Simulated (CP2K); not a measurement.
# C4H5N (SMILES CC=C=C=N) at PM3

What is the vertical ionisation energy of C4H5N at PM3? 

Program for the calculation: CP2K 2026.2.

5 further runs of the same task are left out: 4 that didn't finish, 1 set aside as unsound or not needed.

## 1. The system as given

C4H5N has 10 atoms, charge 0, and is taken as a singlet. SMILES: `CC=C=C=N`. The shape is that of a GFN2-xTB optimisation.

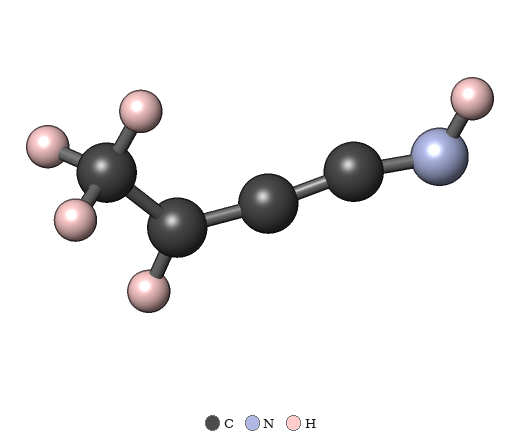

Viewed from a chosen angle; carbon dark grey, nitrogen light blue, hydrogen pink.

## 2. A single-point energy at PM3

mol.inp reads:

```
&GLOBAL
 PROJECT_NAME mol
 RUN_TYPE ENERGY
 PRINT_LEVEL MEDIUM
&END

&FORCE_EVAL
 METHOD QS
 &DFT
  CHARGE 0
  MULTIPLICITY 1
  &QS
   METHOD PM3
   EPS_DEFAULT 1.0E-10
   &SE
    &COULOMB
     CUTOFF [angstrom] 50
     RC_RANGE [angstrom] 0
    &END
    &EXCHANGE
     CUTOFF [angstrom] 50
     RC_RANGE [angstrom] 0
    &END
   &END
  &END
  &POISSON
   PERIODIC NONE
   POISSON_SOLVER ANALYTIC
  &END
  &SCF
   SCF_GUESS ATOMIC
   EPS_SCF 1.0E-07
   MAX_SCF 40
   &OT ON
    MINIMIZER DIIS
    PRECONDITIONER FULL_SINGLE_INVERSE
   &END
   &OUTER_SCF
    EPS_SCF 1.0E-07
    MAX_SCF 10
   &END
  &END
  &PRINT
   &MOMENTS
    PERIODIC F
    REFERENCE COM
    MAX_MOMENT 1
   &END
   &MO_CUBES
    NLUMO 1
    NHOMO -1
    WRITE_CUBE F
   &END
   &HIRSHFELD OFF
   &END
  &END
 &END
 &SUBSYS
  &CELL
   ABC [angstrom] 16.5 16.1 15.9
   PERIODIC NONE
  &END
  &COORD
   C      6.797885     7.092035     8.344090
   C      8.097435     7.588855     8.884900
   C      8.941035     8.345455     8.220930
   C      9.652165     9.065725     7.463700
   N     10.518205     9.766625     6.948340
   H      5.981795     7.404755     8.996300
   H      6.618125     7.466645     7.339090
   H      6.800855     6.001385     8.323050
   H      8.331205     7.280145     9.900030
   H     10.389245    10.098615     5.999970
  &END
 &END
&END
```

The run is started by

```console
$ OMP_NUM_THREADS=1 cp2k.psmp -i mol.inp > mol.out 2>&1
```

The log of the run:

```text
CP2K| version string:                                       CP2K version 2026.2
[...]
 GLOBAL| Method name                                                        CP2K
[...]
 GLOBAL| Run type                                                         ENERGY
[...]
                             - Atoms:                                         10
[...]
                             - Spherical basis functions:                     25
[...]
 Number of electrons:                                                         26
[...]
     1 OT DIIS     0.80E-01    0.0     0.30997084       -20.1442100535 -2.01E+01
[...]
    24 OT DIIS     0.80E-01    0.0     0.00000008       -26.1121504788 -2.40E-12
  *** SCF run converged in    24 steps ***
  Core-core repulsion energy [eV]:                           1644.96545100367030
  Core Hamiltonian energy [eV]:                             -1079.85922761913866
  Two-electron integral energy [eV]:                        -2551.30794676489450
  Electronic energy [eV]:                                   -2355.51320100158546
  Total energy [eV]:                                         -710.54774999791550
  Atomic reference energy [eV]:                               713.73893853652919
  Heat of formation [kcal/mol]:                                73.59056176587275
[...]
 SE_DIPOLE| Moment [Debye]          1.72687840       0.65387366       0.75269674
 SE_DIPOLE| Derivative [a.u.]       0.00000000       0.00000000       0.00000000
 *** WARNING in qs_scf_post_se.F:140 :: Printing of MO cube files not ***
 *** implemented for Semi-Empirical method.                           ***
 ENERGY| Total FORCE_EVAL ( QS ) energy [hartree]            -26.112150478767973
[...]
```

Run time: 0.78 s. Hardware: 1 thread of Arm Neoverse V1, shared host.

## 3. The doublet cation

job.inp reads:

```
&GLOBAL
    PROJECT_NAME job
    RUN_TYPE ENERGY
    PRINT_LEVEL MEDIUM
&END

&FORCE_EVAL
    METHOD QS
    &DFT
        CHARGE 1
        MULTIPLICITY 2
        LSD T
        ! Quickstep
        &QS
            METHOD PM3
            EPS_DEFAULT 1.0E-10
            &SE
                &COULOMB
                    CUTOFF [angstrom] 50
                    RC_RANGE [angstrom] 0
                &END
                &EXCHANGE
                    CUTOFF [angstrom] 50
                    RC_RANGE [angstrom] 0
                &END
            &END
        &END
        &POISSON
            PERIODIC NONE
            POISSON_SOLVER ANALYTIC
        &END
        ! SCF settings
        &SCF
            SCF_GUESS ATOMIC
            EPS_SCF 1.0E-07
            MAX_SCF 80
            &DIAGONALIZATION
                ALGORITHM STANDARD
            &END
            &MIXING
                METHOD DIRECT_P_MIXING
                ALPHA 0.4
            &END
        &END
        &PRINT
            &MOMENTS
                PERIODIC F
                REFERENCE COM
                MAX_MOMENT 1
            &END
            &MO ON
                ENERGIES T
                OCCUPATION_NUMBERS T
                NDIGITS 6
                &EACH
                    QS_SCF 0
                &END
                ADD_LAST NUMERIC
            &END
            &HIRSHFELD OFF
            &END
        &END
    &END
    ! structure
    &SUBSYS
        ! box in angstrom
        &CELL
            ABC 16.5 16.1 15.9
            PERIODIC NONE
        &END
        &COORD
            C      6.797885     7.092035     8.344090
            C      8.097435     7.588855     8.884900
            C      8.941035     8.345455     8.220930
            C      9.652165     9.065725     7.463700
            N     10.518205     9.766625     6.948340
            H      5.981795     7.404755     8.996300
            H      6.618125     7.466645     7.339090
            H      6.800855     6.001385     8.323050
            H      8.331205     7.280145     9.900030
            H     10.389245    10.098615     5.999970
        &END
    &END
&END
```

The run is started by

```console
$ OMP_NUM_THREADS=1 cp2k.psmp -i job.inp > job.out 2>&1
```

The log of the run:

```text
CP2K| version string:                                       CP2K version 2026.2
[...]
 GLOBAL| Method name                                                        CP2K
[...]
 GLOBAL| Run type                                                         ENERGY
[...]
                             - Atoms:                                         10
[...]
                             - Spherical basis functions:                     25
[...]
 Number of electrons:                                                         13
[...]
     1 P_Mix/Diag. 0.40E+00    0.0     0.40668021       -18.0476641512 -1.80E+01
[...]
    32 DIIS/Diag.  0.50E-07    0.0     0.00000007       -25.8031135662 -3.55E-14
  *** SCF run converged in    32 steps ***
  Core-core repulsion energy [eV]:                           1644.96545100367030
  Core Hamiltonian energy [eV]:                             -1045.92307546377219
  Two-electron integral energy [eV]:                        -2602.36160696969046
  Electronic energy [eV]:                                   -2347.10387894861742
  Total energy [eV]:                                         -702.13842794494724
  Atomic reference energy [eV]:                               713.73893853652919
  Heat of formation [kcal/mol]:                               267.51415056672101
[...]
 SE_DIPOLE| Moment [Debye]         -1.64950263      -1.51826386       1.44812719
 SE_DIPOLE| Derivative [a.u.]       0.00000000       0.00000000       0.00000000
 ENERGY| Total FORCE_EVAL ( QS ) energy [hartree]            -25.803113566228070
[...]
```

It took 0.32 s on 1 thread of Arm Neoverse V1, shared host.

## 4. Results

At PM3:

| quantity | value |
| --- | --- |
| singlet C4H5N: total energy | -26.11215 Eh |
| singlet C4H5N: dipole moment | 1.99 D |
| singlet C4H5N: heat of formation | 73.6 kcal/mol |
| doublet cation: total energy | -25.80311 Eh |
| doublet cation: HOMO energy (highest over α and β) | -15.34 eV |
| doublet cation: heat of formation | 267.5 kcal/mol |
| vertical ionisation energy (to the doublet cation) | 8.409 eV |

What this shows: The vertical ionisation energy comes to 8.41 eV (194 kcal/mol).
